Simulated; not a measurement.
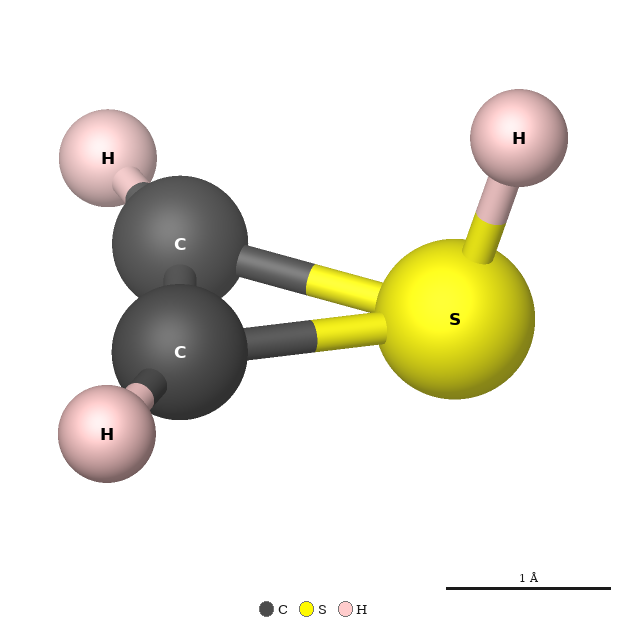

A ball-and-stick model of a molecule. Every bond is drawn as one stick, whatever its order.

The species has charge +1 and is a spin singlet. The computed structure is the end point of a PBE0-D4/def2-TZVP optimisation. No frequency run is at hand to confirm it as a minimum.

Describe the molecule.

It has 6 atoms: 2 carbon, 3 hydrogen and 1 sulfur (C2H3S(+)). This geometry has Cs symmetry. Coordination, clear cases only: 1 S trigonal pyramidal.

Time and hardware: the PBE0-D4/def2-TZVP run behind this (6 atoms in its input) took 11 s on 2 threads of Arm Neoverse V1. The host was shared with other jobs. The program was a development build.
